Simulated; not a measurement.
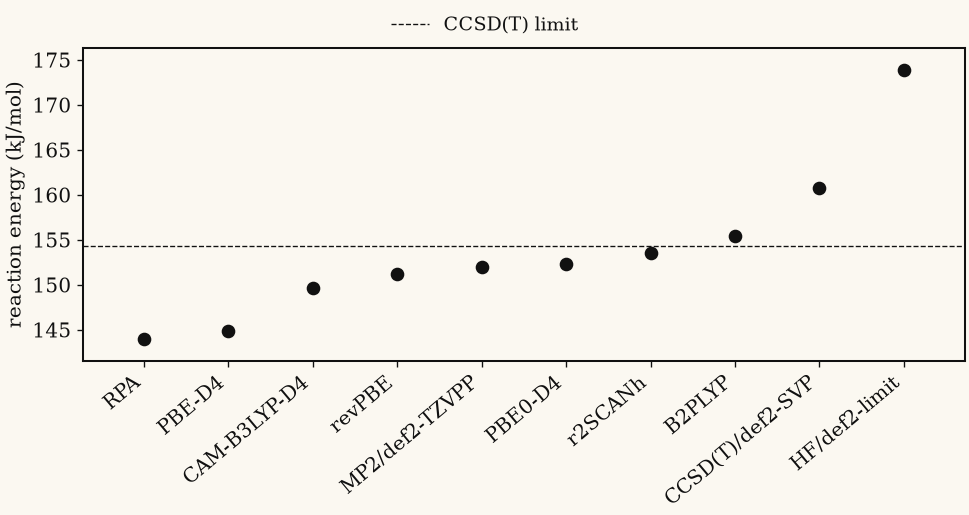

Electronic reaction energy of InHSeF₂ ([F][In]([F])[SeH]) + CH₃FS (FCS) → CH₃FSSe (FC(S)[SeH]) + InHF₂ ([F][InH][F]) (SMILES in brackets) at several levels (functionals in def2-TZVPP unless a basis is named), isolated molecules at PBE0-D4 triple-zeta geometries, minima by their frequencies, no zero-point or thermal terms. The line is frozen-core CCSD(T) at the basis limit (MP2 extrapolated from triple and quadruple zeta, plus CCSD(T) less MP2 in a smaller set). RPA and B2PLYP hold a correlation term that converges slowly with the basis, so part of the distance to the limit is basis error. No dispersion term is added to revPBE, r2SCANh and B2PLYP. The distance of MP2/def2-TZVPP and CCSD(T)/def2-SVP to the limit includes basis error. Core potentials past Kr. The limit lies 4.2 kJ/mol from CCSD(T)/def2-TZVPP, so the line itself is uncertain by a part of that.

Question: What do zero-point energy and temperature add?

Answer: Zero-point change −12.5 kJ/mol; at 298.15 K and 1 bar the CCSD(T) limit plus thermal terms gives an enthalpy of reaction of 141.2 and a free energy of 144.6 kJ/mol (harmonic PBE0-D4 modes, ideal gas).

Question: Give the values.

Answer:
```
           level  kJ/mol  less CCSD(T) limit
             RPA   143.9               −10.4
          PBE-D4   144.9                −9.4
    CAM-B3LYP-D4   149.7                −4.6
          revPBE   151.2                −3.1
  MP2/def2-TZVPP   152.0                −2.3
         PBE0-D4   152.3                −2.0
         r2SCANh   153.5                −0.9
          B2PLYP   155.4                 1.1
CCSD(T)/def2-SVP   160.7                 6.4
   HF/def2-limit   173.9                19.5
   CCSD(T) limit   154.3                 0.0
```

Known limits of this run: no scalar relativity up to krypton; outer-core shells are correlated without core-valence functions, which makes the correlated values less sure; spin-orbit coupling is left out, and with In it can shift these values.
